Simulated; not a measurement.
# Ru/BeO/Ir: conductance for both polarities, part 2 of 7

Wanted: the change of resistance of Ru/BeO/Ir with the barrier's polarity. The lower electrode is Ru hcp(0001), the upper one Ir fcc(111); the barrier is BeO wurtzite(0001) (whole bilayers). In the first transport cell, after relaxation, the nearest pair of electrode and barrier is Ru–O at 2.14 Å, along the normal, at the lower face and Ir–Be at 2.51 Å, along the normal, at the upper one. All share a net of side 2.71 Å, which strains the lower electrode by -0.4 %, the upper one by -1.0 % and the barrier by +0.0 %, against typed lattice constants near PBE's. The first steps treat the bulk electrodes alone.

PBE DFT, plane waves, PAW files (the session's first sound run).

So far: The structure; Layer spacing of the electrode, 2 atoms, electrode Ru hcp(0001).

## Step 3: Layer spacing of the electrode, 3 atoms, electrode Ir fcc(111)

System of this step: Ir. It takes space group R-3m (No. 166, trigonal). Conventional cell: a = 2.710 Å, b = 2.710 Å, c = 6.748 Å, α = 90.00°, β = 90.00°, γ = 120.00°. Nearest to Ir lie 12 Ir at 2.71 to 2.74 Å.

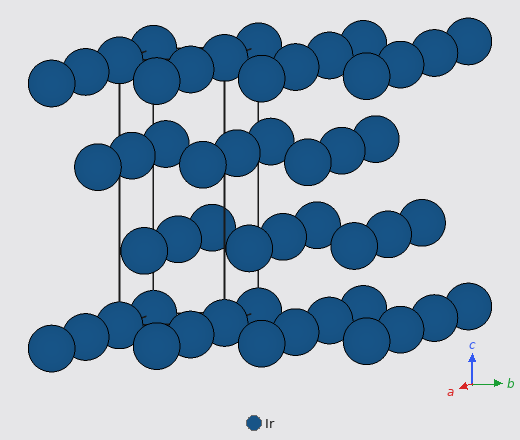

The cell of this step (iridium blue). 3×3×1 cells are drawn. Some periodic images of atoms are drawn too.

The electrode is held to the junction's net and relaxed along the normal; its spacing is used for the ideal lead layers.

Contents of input.yaml:

```yaml
crystal:
  lattice:
    - [2.71, 0.0, 0.0]
    - [-1.355, 2.3469288443, 0.0]
    - [0.0, 0.0, 6.7484802209]
  atoms:
    - { symbol: Ir, position: [0.0, 0.0, 0.0] }
    - { symbol: Ir, position: [0.3333333333, 0.6666666667, 0.3333333333] }
    - { symbol: Ir, position: [0.6666666667, 0.3333333333, 0.6666666667] }
kpoints:
  mp_grid: { grid: [18, 18, 5] }
scf:
  occupations: { method: fermi_dirac, width: 0.1 }
  max_iter: 150
hamiltonian:
  xc: pbe
relax:
  f_tol: 0.01
  max_steps: 40
  cell: { fix: [a, b, angles] }
```

Command:

```console
> dft run input.yaml --threads 4 --pin off --max-ram 12288MiB --backend cpu --events-out ev --progress --plain --runs-dir out
```

Numbers of over 12 decimals in the logs are rounded to 6 here.

The log of the run:

```text
[...]
Crystal: 3 atoms, lattice volume = 42.922 Å³
Basis set: ecut = 420 eV, 857 PW (Γ), exchange–correlation on 40×40×96 points (8 copies of the dense FFT grid, shifted against one another)
Bands: 31, of which v1, the nominal top of the filled ones, is band 26 counted from 1 (25 counted from 0)
Symmetry: 36 space group operations
[...]
k-points: 165 of 1620
[...]
SCF iter   1: F=—  HF=-35805.950165 eV  |F-HF|=—  |Δ(HF+E_count)|=         —  Δρ=3.92e-3  dr2=9.22e-4  ethr=1.77e-3  ⟨swp⟩=5.0  Hψ=17141  notcnv=0
[...]
SCF iter   6: F=-35805.955147 eV  HF=-35805.955147 eV  |F-HF|=2.18e-10  |Δ(HF+E_count)|=   1.00e-9  Δρ=1.52e-6  dr2=4.95e-10  ethr=1.97e-11  ⟨swp⟩=1.9  Hψ=15637  notcnv=0
SCF 1 converged in 6 iterations: F = -35805.955147 eV  dr2 = 4.95e-10
[...]
relax step   1: F+E_penalty+E_count = -35805.95514740 eV  Δ(F+E_penalty+E_count) = +0.000e0 eV  max|allowed force component| = 1.374e-27 eV/Å  Δτ_max = 0.0000 Å  P = +5.132 GPa  Ω = 42.922 Å³  fix = [a, b, alpha, beta, gamma]  reactions: a +7.999, b +7.999 GPa  (6 SCF iters, dr2 threshold 1.00e-7 eV, accepted)
Crystal: 3 atoms, lattice volume = 42.821 Å³
[...]
SCF iter   6: F=-35805.955067 eV  HF=-35805.955067 eV  |F-HF|=0.00e0  |Δ(HF+E_count)|=  7.28e-12  Δρ=5.69e-8  dr2=5.41e-13  ethr=1.00e-12  ⟨swp⟩=1.0  Hψ=10890  notcnv=0
SCF 2 converged in 6 iterations: F = -35805.955067 eV  dr2 = 5.41e-13
relax step   2: F+E_penalty+E_count = -35805.95506660 eV  Δ(F+E_penalty+E_count) = +8.079e-5 eV  max|allowed force component| = 3.513e-28 eV/Å  Δτ_max = 0.0000 Å  P = +5.968 GPa  Ω = 42.821 Å³  energy of the carried Pulay correction = +5.161e-5 eV  fix = [a, b, alpha, beta, gamma]  (6 SCF iters, dr2 threshold 3.00e-7 eV, rejected (line search))
Crystal: 3 atoms, lattice volume = 42.885 Å³
[...]
SCF iter   6: F=-35805.955236 eV  HF=-35805.955236 eV  |F-HF|=7.28e-12  |Δ(HF+E_count)|=    0.00e0  Δρ=3.67e-8  dr2=2.48e-13  ethr=1.00e-12  ⟨swp⟩=4.0  Hψ=20276  notcnv=0
SCF 3 converged in 6 iterations: F = -35805.955236 eV  dr2 = 2.48e-13
relax step   3: F+E_penalty+E_count = -35805.95523629 eV  Δ(F+E_penalty+E_count) = -8.889e-5 eV  max|allowed force component| = 2.447e-29 eV/Å  Δτ_max = 0.0000 Å  P = +5.438 GPa  Ω = 42.885 Å³  energy of the carried Pulay correction = +1.901e-5 eV  fix = [a, b, alpha, beta, gamma]  reactions: a +8.160, b +8.160 GPa  (6 SCF iters, accepted)
[...]
SCF iter   7: F=-35805.955214 eV  HF=-35805.955214 eV  |F-HF|=1.46e-11  |Δ(HF+E_count)|=  7.28e-12  Δρ=5.12e-10  dr2=3.60e-17  ethr=1.00e-12  ⟨swp⟩=2.0  Hψ=12057  notcnv=0
SCF 4 converged in 7 iterations: F = -35805.955214 eV  dr2 = 3.60e-17
relax step   4: F+E_penalty+E_count = -35805.95521364 eV  Δ(F+E_penalty+E_count) = +2.265e-5 eV  max|allowed force component| = 2.118e-29 eV/Å  Δτ_max = 0.0000 Å  P = +5.439 GPa  Ω = 42.885 Å³  fix = [a, b, alpha, beta, gamma]  reactions: a +8.160, b +8.160 GPa  stress off target by 2.37e-3 GPa on what of the cell is left free  SCF on the basis re-selected at this cell (its energy is not comparable with the rows above)  (7 SCF iters)
basis re-selected at this cell: Δ(F+E_penalty+E_count) = +2.265e-5 eV, ΔP = +0.001 GPa vs the last step (what re-selecting the basis moved, of the pressure what is left beyond the Pulay correction that the steps carried, after the strain that the cell walked since its last selection, with what the two solves' SCF thresholds leave and, on support functions, any second-order correction that the steps lacked; it is no m [...]
SCF converged after 7 iterations
Free energy (F): -35805.955214 eV
[...]
Internal energy: -35805.864560 eV  (E = F + TS)
E sigma→0 (E₀):  -35805.909887 eV
Entropy (-TS):   -0.090653 eV (-30.218 meV/atom)
Fermi energy:    25.481309 eV
[...]
--- Stress (GPa, compression-positive) ---
        8.160275       0.000000      -0.000000
       -0.000000       8.160275      -0.000000
       -0.000000      -0.000000      -0.002370
  P = ⅓ Tr σ = 5.4394 GPa (54.394 kbar)
--- Relaxed structure (3 steps of the walk, 2 accepted, 1 SCFs on fresh bases) ---
[...]
cell:  # Å, volume = 42.8846 Å³
    - [2.710000, 0, 0]
    - [-1.355000, 2.346929, 0]
    - [0, 0, 6.742673]
  atoms:
    - { symbol: Ir, position: [0, 0, 0] }
    - { symbol: Ir, position: [0.333333, 0.666667, 0.333333] }
    - { symbol: Ir, position: [0.666667, 0.333333, 0.666667] }
```

It took 8.6 s on 4 threads of Arm Neoverse V1, shared host; peak memory 0.46 GiB.

Little changed from the start: no atom moved by 0.005 Å and no cell edge by 0.1 %.

Numbers from this step:

```
free energy  : -35805.9552 eV
Fermi energy : 25.48 eV
pressure     : 5.439 GPa
```

## Step 4: Relaxation, polarity O face on the lower electrode

System of this step: Ru/BeO/Ir. The cell holds 16 atoms: 4 Ru, 4 O, 4 Be and 4 Ir. Cell: a = 2.710 Å, b = 2.710 Å, c = 40.931 Å, α = 90.0°, β = 90.0°, γ = 120.0°. Vacuum lies along c.

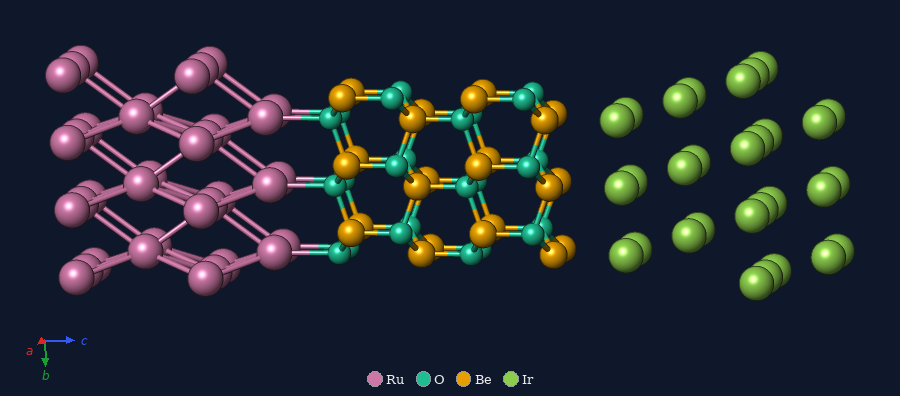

The cell of this step (ruthenium pink, oxygen teal, beryllium orange, iridium green). Bonds to atoms that aren't drawn are left out. 2×3×1 cells are drawn. Some periodic images of atoms are drawn too.

The starting distances are typed guesses, too rough for a quantity that is exponential in distance. A short slab in vacuum serves: only the barrier and the layers next to it are taken over, and later cells can add or drop layers in the barrier's middle. The dipole correction removes the field that unlike faces would set up across the vacuum.

Contents of input.yaml:

```yaml
crystal:
  lattice:
    - [2.71, 0.0, 0.0]
    - [-1.355, 2.3469288443, 0.0]
    - [0.0, 0.0, 40.9312408827]
  atoms:
    - { symbol: Ru, position: [0.0, 0.0, 0.1954497305] }
    - { symbol: Ru, position: [0.33333333, 0.66666667, 0.2479895552] }
    - { symbol: Ru, position: [0.0, 0.0, 0.3005293799] }
    - { symbol: Ru, position: [0.33333333, 0.66666667, 0.3530692046] }
    - { symbol: O, position: [0.33333333, 0.66666667, 0.406084944] }
    - { symbol: Be, position: [0.66666667, 0.33333333, 0.4193071183] }
    - { symbol: O, position: [0.66666667, 0.33333333, 0.4598336199] }
    - { symbol: Be, position: [0.33333333, 0.66666667, 0.4730557942] }
    - { symbol: O, position: [0.33333333, 0.66666667, 0.5135822958] }
    - { symbol: Be, position: [0.66666667, 0.33333333, 0.5268044701] }
    - { symbol: O, position: [0.66666667, 0.33333333, 0.5673309717] }
    - { symbol: Be, position: [0.33333333, 0.66666667, 0.5805531459] }
    - { symbol: Ir, position: [0.33333333, 0.66666667, 0.6396766894] }
    - { symbol: Ir, position: [0.66666667, 0.33333333, 0.6946345494] }
    - { symbol: Ir, position: [0.0, 0.0, 0.7495924095] }
    - { symbol: Ir, position: [0.33333333, 0.66666667, 0.8045502695] }
kpoints:
  mp_grid: { grid: [12, 12, 1] }
scf:
  occupations: { method: fermi_dirac, width: 0.1 }
  max_iter: 150
hamiltonian:
  xc: pbe
efield:
  axis: 3
  dipole_correction: true
relax:
  f_tol: 0.04
  max_steps: 90
output:
  forces: true
```

The log of the run:

```text
[...]
Crystal: 16 atoms, lattice volume = 260.330 Å³
Basis set: ecut = 420 eV, 5147 PW (Γ), exchange–correlation on 40×40×576 points (8 copies of the dense FFT grid, shifted against one another)
Bands: 99, of which v1, the nominal top of the filled ones, is band 82 counted from 1 (81 counted from 0)
Symmetry: 6 space group operations
[...]
k-points: 19 of 144 (time reversal used)
[...]
SCF iter   1: F=—  HF=-73906.899391 eV  |F-HF|=—  |Δ(HF+E_count)|=         —  Δρ=5.42e-2  dr2=7.11e2  ethr=1.77e-3  p=-0.072 e·Å  D=-5.04e-2 V/Å  ΔV_dip=2.06 eV  dr2_dipole=9.59e2  V_vac-E_F(+/−)=6.26/4.19 eV  ⟨swp⟩=7.8  Hψ=8477  notcnv=0  defer=27
efield: sawtooth ramp at fractional position 0.9500 (placed from the atoms, in the widest stretch of the axis that holds none; the zero of the levels goes with the place), width 0.1000; the density the first Hamiltonian is built on has a dipole p = -0.072 e·Å; the dipole correction subtracts the counter field D = -5.04e-2 V/Å, which shifts the + side's vacuum level by +2.06 eV against the − side's; the planar-averaged density in the ramp window peaks in size at 1.2e-4 e/Å³
[...]
SCF iter   2: F=—  HF=-73904.947142 eV  |F-HF|=—  |Δ(HF+E_count)|=    1.95e0  Δρ=1.16e-2  dr2=2.28e0  ethr=1.77e-3  p=-0.020 e·Å  D=-1.39e-2 V/Å  ΔV_dip=0.57 eV  dr2_dipole=9.86e-1  V_vac-E_F(+/−)=5.43/4.86 eV  ⟨swp⟩=3.0  Hψ=2807  notcnv=0  defer=40
[...]
SCF iter   7: F=-73904.907893 eV  HF=-73904.907923 eV  |F-HF|=3.00e-5  |Δ(HF+E_count)|=   4.85e-6  Δρ=6.34e-5  dr2=2.94e-5  ethr=2.44e-8  p=-0.018 e·Å  D=-1.27e-2 V/Å  ΔV_dip=0.52 eV  dr2_dipole=8.88e-6  V_vac-E_F(+/−)=5.53/5.01 eV  ⟨swp⟩=4.0  Hψ=8206  notcnv=0
SCF 1 converged in 7 iterations: F = -73904.907893 eV  dr2 = 2.94e-5
[...]
relax step   1: F+E_penalty+E_count = -73904.90789296 eV  Δ(F+E_penalty+E_count) = +0.000e0 eV  max|allowed force component| = 7.652e-1 eV/Å  Δτ_max = 0.0000 Å  (7 SCF iters, dr2 threshold 4.00e-5 eV, accepted)
[...]
SCF iter   1: F=—  HF=-73905.098335 eV  |F-HF|=—  |Δ(HF+E_count)|=         —  Δρ=1.56e-2  dr2=5.41e0  ethr=3.10e-3  p=-0.018 e·Å  D=-1.27e-2 V/Å  ΔV_dip=0.52 eV  dr2_dipole=3.43e-1  V_vac-E_F(+/−)=5.48/4.96 eV  ⟨swp⟩=5.4  Hψ=4517  notcnv=0  defer=34
efield: sawtooth ramp at fractional position 0.9500 (handed on by an earlier solve), width 0.1000; the density the first Hamiltonian is built on has a dipole p = -0.018 e·Å; the dipole correction subtracts the counter field D = -1.27e-2 V/Å, which shifts the + side's vacuum level by +0.52 eV against the − side's; the planar-averaged density in the ramp window peaks in size at 4.9e-6 e/Å³
[...]
SCF iter   2: F=—  HF=-73905.008834 eV  |F-HF|=—  |Δ(HF+E_count)|=   8.95e-2  Δρ=6.24e-3  dr2=1.91e-1  ethr=3.10e-3  p=-0.015 e·Å  D=-1.06e-2 V/Å  ΔV_dip=0.44 eV  dr2_dipole=9.92e-10  V_vac-E_F(+/−)=5.34/4.91 eV  ⟨swp⟩=2.0  Hψ=2328  notcnv=0  defer=38
[...]
SCF iter   7: F=-73904.965582 eV  HF=-73904.965589 eV  |F-HF|=6.94e-6  |Δ(HF+E_count)|=   1.56e-5  Δρ=3.48e-5  dr2=1.02e-5  ethr=2.23e-8  p=-0.019 e·Å  D=-1.29e-2 V/Å  ΔV_dip=0.53 eV  dr2_dipole=2.13e-8  V_vac-E_F(+/−)=5.47/4.94 eV  ⟨swp⟩=3.9  Hψ=8336  notcnv=0
SCF 2 converged in 7 iterations: F = -73904.965582 eV  dr2 = 1.02e-5
relax step   2: F+E_penalty+E_count = -73904.96558201 eV  Δ(F+E_penalty+E_count) = -5.769e-2 eV  max|allowed force component| = 8.724e-1 eV/Å  Δτ_max = 0.1941 Å  (7 SCF iters, dr2 threshold 3.66e-5 eV, accepted)
SCF iter   1: F=—  HF=-73905.024980 eV  |F-HF|=—  |Δ(HF+E_count)|=         —  Δρ=4.49e-3  dr2=8.27e-1  ethr=2.80e-3  p=-0.019 e·Å  D=-1.29e-2 V/Å  ΔV_dip=0.53 eV  dr2_dipole=7.81e-1  V_vac-E_F(+/−)=5.49/4.96 eV  ⟨swp⟩=3.8  Hψ=3294  notcnv=0  defer=41
[...]
SCF iter   5: F=-73905.016657 eV  HF=-73905.016674 eV  |F-HF|=1.77e-5  |Δ(HF+E_count)|=   1.76e-5  Δρ=7.55e-5  dr2=3.34e-5  ethr=2.90e-8  p=-0.019 e·Å  D=-1.33e-2 V/Å  ΔV_dip=0.54 eV  dr2_dipole=7.93e-7  V_vac-E_F(+/−)=5.51/4.96 eV  ⟨swp⟩=3.8  Hψ=9099  notcnv=0
SCF 3 converged in 5 iterations: F = -73905.016657 eV  dr2 = 3.34e-5
relax step   3: F+E_penalty+E_count = -73905.01665654 eV  Δ(F+E_penalty+E_count) = -5.107e-2 eV  max|allowed force component| = 2.130e-1 eV/Å  Δτ_max = 0.0590 Å  (5 SCF iters, dr2 threshold 4.76e-5 eV, accepted)
[...]
relax step   4: F+E_penalty+E_count = -73905.02189520 eV  Δ(F+E_penalty+E_count) = -5.239e-3 eV  max|allowed force component| = 4.510e-2 eV/Å  Δτ_max = 0.0137 Å  (6 SCF iters, dr2 threshold 2.83e-6 eV, accepted)
[...]
relax step   5: F+E_penalty+E_count = -73905.02211047 eV  Δ(F+E_penalty+E_count) = -2.153e-4 eV  max|allowed force component| = 5.132e-2 eV/Å  Δτ_max = 0.0060 Å  (7 SCF iters, accepted)
SCF iter   1: F=—  HF=-73905.021774 eV  |F-HF|=—  |Δ(HF+E_count)|=         —  Δρ=2.05e-4  dr2=7.24e-4  ethr=2.03e-5  p=-0.019 e·Å  D=-1.34e-2 V/Å  ΔV_dip=0.55 eV  dr2_dipole=3.78e-4  V_vac-E_F(+/−)=5.51/4.96 eV  ⟨swp⟩=2.1  Hψ=2652  notcnv=0  defer=43
[...]
SCF iter   5: F=-73905.022235 eV  HF=-73905.022235 eV  |F-HF|=1.09e-8  |Δ(HF+E_count)|=   1.34e-7  Δρ=5.21e-6  dr2=8.45e-8  ethr=6.10e-11  p=-0.019 e·Å  D=-1.34e-2 V/Å  ΔV_dip=0.55 eV  dr2_dipole=6.02e-9  V_vac-E_F(+/−)=5.51/4.96 eV  ⟨swp⟩=4.4  Hψ=8735  notcnv=0
SCF 6 converged in 5 iterations: F = -73905.022235 eV  dr2 = 8.45e-8
relax step   6: F+E_penalty+E_count = -73905.02223459 eV  Δ(F+E_penalty+E_count) = -1.241e-4 eV  max|allowed force component| = 2.116e-2 eV/Å  Δτ_max = 0.0029 Å  (5 SCF iters, accepted)
SCF converged after 5 iterations
Free energy (F): -73905.022235 eV
[...]
Internal energy: -73904.727162 eV  (E = F + TS)
E sigma→0 (E₀):  -73904.874698 eV
Entropy (-TS):   -0.295073 eV (-18.442 meV/atom)
Fermi energy:    10.481070 eV
Dipole field:    D = -0.013493 V/Å  (p = -0.019412 e·Å, saw-weighted, corrected)
Work function:   Φ+ = 5.5115 eV   Φ− = 4.9592 eV
Levels:          The Fermi level and band energies are counted from a zero that moves with the ramp; work functions are not
[...]
--- Forces (eV/Å), atoms counted from 1 ---
  atom   1  Ru    -0.00000000    -0.00000000     0.00113947
  atom   2  Ru     0.00000000    -0.00000000     0.00051878
  atom   3  Ru     0.00000000     0.00000000    -0.00050282
  atom   4  Ru     0.00000000    -0.00000000    -0.00199314
  atom   5  O      0.00000000     0.00000000    -0.00544468
  atom   6  Be     0.00000000     0.00000000     0.00708695
  atom   7  O      0.00000000    -0.00000000    -0.00669539
  atom   8  Be     0.00000000    -0.00000000     0.00494441
  atom   9  O     -0.00000000     0.00000000    -0.00288068
  atom  10  Be    -0.00000000     0.00000000    -0.00342895
  atom  11  O      0.00000000    -0.00000000     0.02117002
  atom  12  Be     0.00000000    -0.00000000    -0.00753130
  atom  13  Ir     0.00000000     0.00000000    -0.00535047
  atom  14  Ir    -0.00000000     0.00000000    -0.00045210
  atom  15  Ir     0.00000000    -0.00000000     0.00133774
  atom  16  Ir     0.00000000    -0.00000000    -0.00176876
  max |Σ_I F_I| component: 1.49e-4 eV/Å
--- Relaxed structure (6 steps of the walk, 6 accepted, 0 SCFs on fresh bases) ---
  F+E_penalty+E_count = -73905.02223459 eV   max|allowed force component| = 2.116e-2 eV/Å
  atoms:
    - { symbol: Ru, position: [1.1564823207644573e-17, -4.85722573273506e-17, 0.199151] }
    - { symbol: Ru, position: [0.333333, 0.666667, 0.250130] }
    - { symbol: Ru, position: [1.1564823207644573e-17, -4.85722573273506e-17, 0.302996] }
    - { symbol: Ru, position: [0.333333, 0.666667, 0.353362] }
    - { symbol: O, position: [0.333333, 0.666667, 0.405634] }
    - { symbol: Be, position: [0.666667, 0.333333, 0.417543] }
    - { symbol: O, position: [0.666667, 0.333333, 0.458819] }
    - { symbol: Be, position: [0.333333, 0.666667, 0.471581] }
    - { symbol: O, position: [0.333333, 0.666667, 0.512626] }
    - { symbol: Be, position: [0.666667, 0.333333, 0.525386] }
    - { symbol: O, position: [0.666667, 0.333333, 0.566530] }
    - { symbol: Be, position: [0.333333, 0.666667, 0.579286] }
    - { symbol: Ir, position: [0.333333, 0.666667, 0.640581] }
    - { symbol: Ir, position: [0.666667, 0.333333, 0.695121] }
    - { symbol: Ir, position: [1.1564823207644573e-17, -4.85722573273506e-17, 0.749806] }
    - { symbol: Ir, position: [0.333333, 0.666667, 0.803491] }
```

The job ended after 58 s (4 threads; peak memory 1.1 GiB; 3.8 min of CPU time).

This run has no spin polarisation, although Ir and Ru can carry a moment.

The steps of the relaxation:

| step | energy less that of the first step (eV) | largest force component (eV/Å) |
| --- | --- | --- |
| 1 | 0.0000 | 0.7652 |
| 2 | -0.0577 | 0.8724 |
| 3 | -0.1088 | 0.2130 |
| 4 | -0.1140 | 0.0451 |
| 5 | -0.1142 | 0.0513 |
| 6 | -0.1143 | 0.0212 |

Forces are held to the 6 operations that the run works with; a distortion that breaks them can't arise in this run.

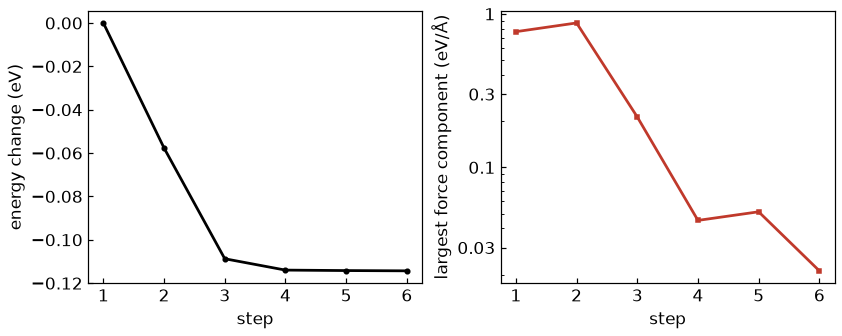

Energy and largest force along the relaxation.

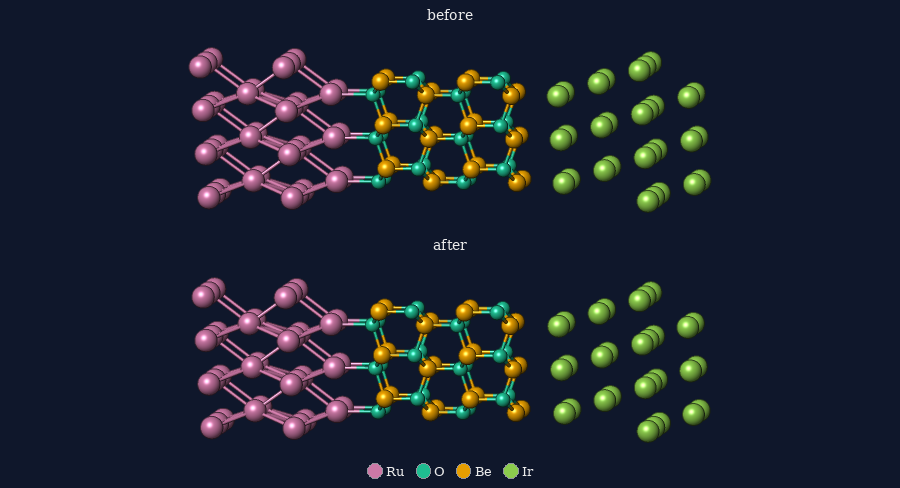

The structure before and after the relaxation, drawn at the same scale. Bonds to atoms that aren't drawn are left out.

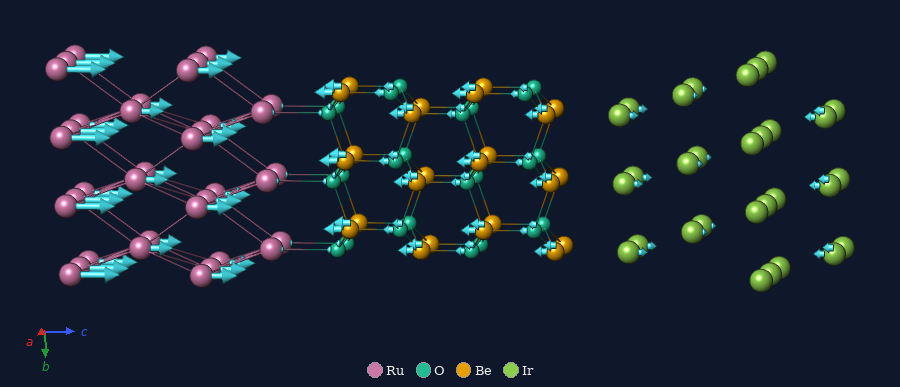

Displacements in the relaxation, exaggerated; the longest in the cell stands for 0.15 Å. Bonds to atoms that aren't drawn are left out. 2×3×1 cells are drawn. Some periodic images of atoms are drawn too.

The atoms that moved most (Å):

| atom | dx | dy | dz | length |
| --- | --- | --- | --- | --- |
| Ru1 | 0.000 | 0.000 | 0.151 | 0.151 |
| Ru3 | 0.000 | 0.000 | 0.101 | 0.101 |
| Ru2 | 0.000 | 0.000 | 0.088 | 0.088 |
| Be6 | 0.000 | 0.000 | -0.072 | 0.072 |
| Be8 | 0.000 | 0.000 | -0.060 | 0.060 |
| Be10 | 0.000 | 0.000 | -0.058 | 0.058 |
| Be12 | 0.000 | 0.000 | -0.052 | 0.052 |
| Ir16 | 0.000 | 0.000 | -0.043 | 0.043 |

Numbers from this step:

* free energy: -73905.0222 eV
* Fermi energy: 10.48 eV
* work function, upper face: 5.512 eV
* work function, lower face: 4.959 eV
* dipole moment: -0.01941 e·Å
* dipole field: -0.01349 V/Å

The largest force component on a free atom ends at 0.021 eV/Å. The work functions of the outer faces are 4.96 and 5.51 eV.

(Continued in part 3 of 7.)

[Logs are printed without paths, hosts, clocks, repeated set-up lines and the standing remarks that a program may print on its own settings, such as how far it seeks lower states.]

[Hosts, paths, dates, database ids (printed as entryN), source tags and the programs' standing remarks are cut or masked in the printed files.]
